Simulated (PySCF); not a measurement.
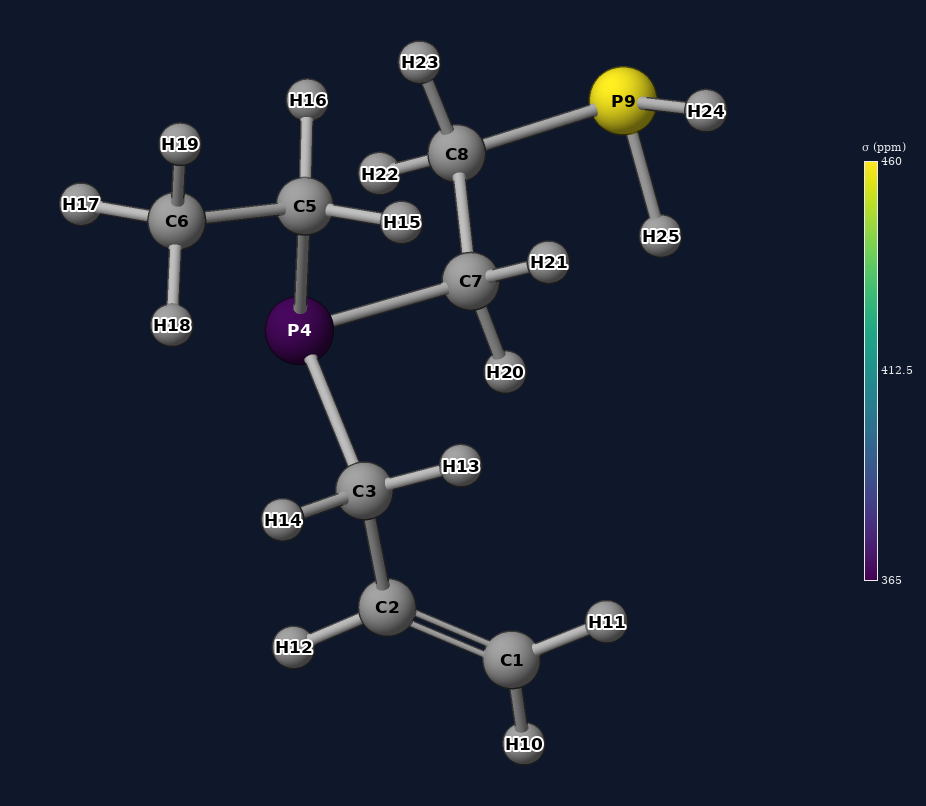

Atoms are coloured by their isotropic NMR shieldings (P only, the others grey). The computed structure is the end point of a GFN2-xTB optimisation. No frequency run is at hand to confirm it as a minimum. Level of theory: GIAO PBE0/pcSseg-1 NMR shielding, non-relativistic, gas phase (PySCF 2.14.0).

List the isotropic NMR shieldings of the P atoms.

| atom | σ (ppm) |
| --- | --- |
| P4 | 367.1 |
| P9 | 458.8 |

The geometry is semi-empirical. Around P such bond lengths and angles can be off by a tenth of an ångström or more and by several degrees, and values that hang on the shape move with them.

Cost: the PBE0/pcSseg-1 NMR shielding run behind this (25 atoms in its input) took 71 s (wall time) on one thread (processor not recorded).
